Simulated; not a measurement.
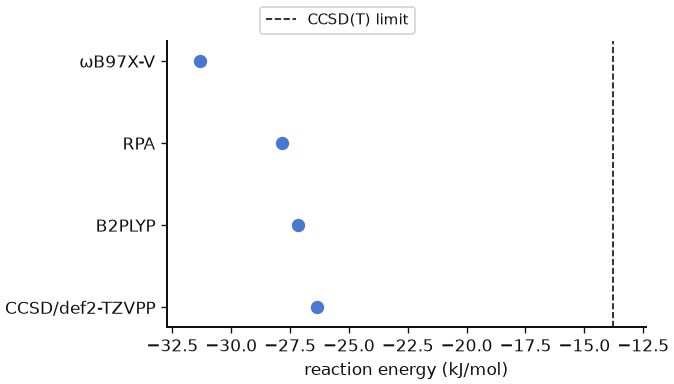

Electronic reaction energy of InGeH₄F ([F][GeH2][InH2]) + HF (F) → GeH₂F₂ ([F][GeH2][F]) + InH₃ ([InH3]) (SMILES in brackets) at several levels (functionals in def2-TZVPP unless a basis is named), isolated molecules at PBE0-D4 triple-zeta geometries, minima by their frequencies, no zero-point or thermal terms. The line is frozen-core CCSD(T) at the basis limit (MP2 extrapolated from triple and quadruple zeta, plus CCSD(T) less MP2 in a smaller set). RPA and B2PLYP hold a correlation term that converges slowly with the basis, so part of the distance to the limit is basis error. No dispersion term is added to B2PLYP. The distance of CCSD/def2-TZVPP to the limit includes basis error. Core potentials past Kr. The limit lies 11.2 kJ/mol from CCSD(T)/def2-TZVPP, so the line itself is uncertain by a part of that.

What range do the values span, the line included?

From −31.3 kJ/mol (ωB97X-V) to −13.8 kJ/mol (CCSD(T) limit).

Which level comes closest to the line (CCSD(T) limit), and which misses most?

Closest CCSD/def2-TZVPP (−26.3 kJ/mol), against −13.8 kJ/mol; farthest ωB97X-V (−31.3 kJ/mol).

Caveats: no scalar relativity up to krypton; outer-core shells are correlated without core-valence functions, which makes the correlated values less sure; spin-orbit coupling is left out, and with In it can shift these values.
